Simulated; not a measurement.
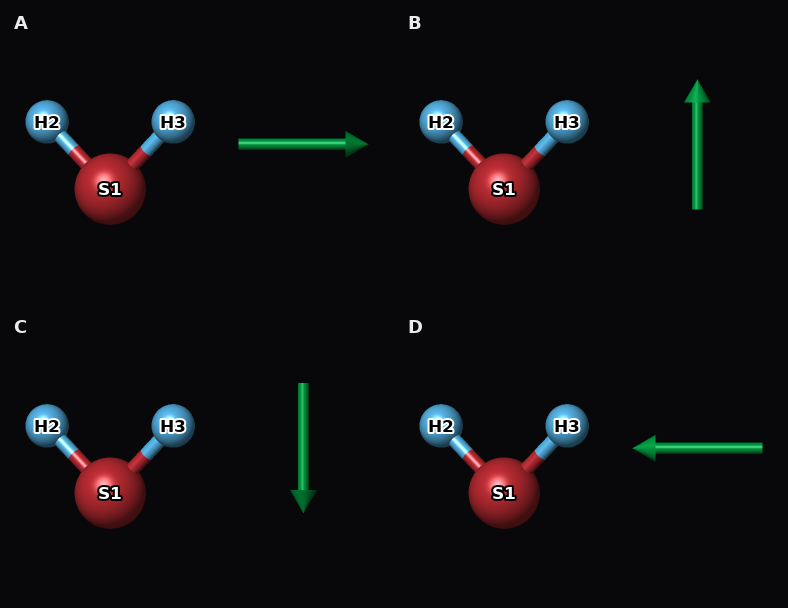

The same molecule four times, each with an arrow. The computed structure is the end point of a PBE0-D4/def2-TZVP optimisation. Method: RKS PBE0-D4/def2-TZVP.

Which arrow points along the dipole moment, from the negative to the positive end?

Answer. B. The dipole moment is 1.16 D; it points from the side of S1 to the side of H2, H3 (the outermost atoms at the two ends).

Timing: the PBE0-D4/def2-TZVP relaxation behind this (3 atoms in its input) took 0.7 s on 4 threads of Arm Neoverse V1. The host was shared, and the program was a development build.
